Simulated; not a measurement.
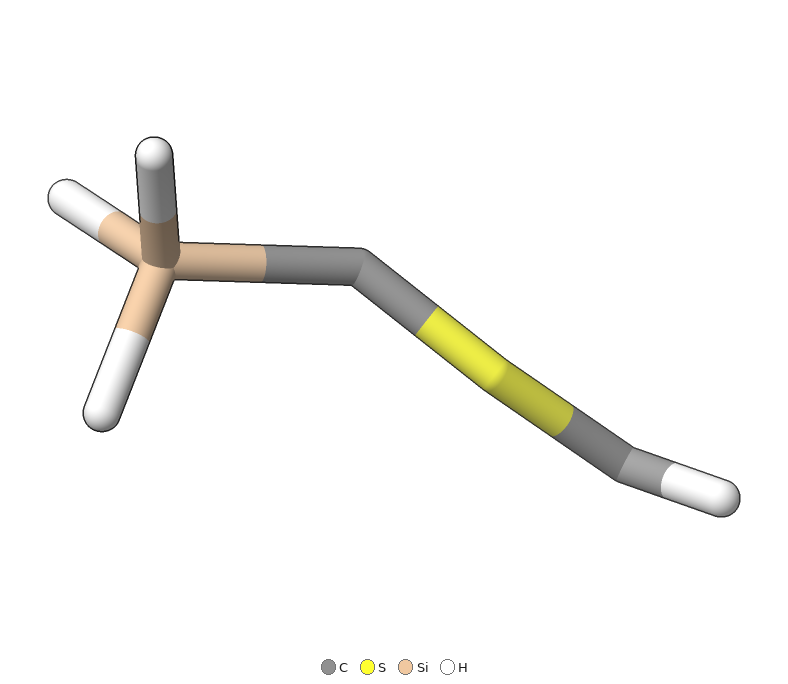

The geometry was computed by an optimisation with PBE0-D4/def2-TZVP. No frequency run is at hand to confirm it as a minimum. Properties computed with RKS PBE0-D4/def2-TZVPP.

What is the HOMO energy (Kohn–Sham orbital)?

−6.79 eV.

What is the LUMO energy (Kohn–Sham orbital)?

−3.08 eV.

Estimate the dispersion correction.

−14.3 kJ/mol.

Run time: the PBE0-D4/def2-TZVPP run behind this (8 atoms in its input) needed 2.6 s of wall time on 2 threads of Arm Neoverse V2. The host was shared, so the time is rough. The program was a development build.
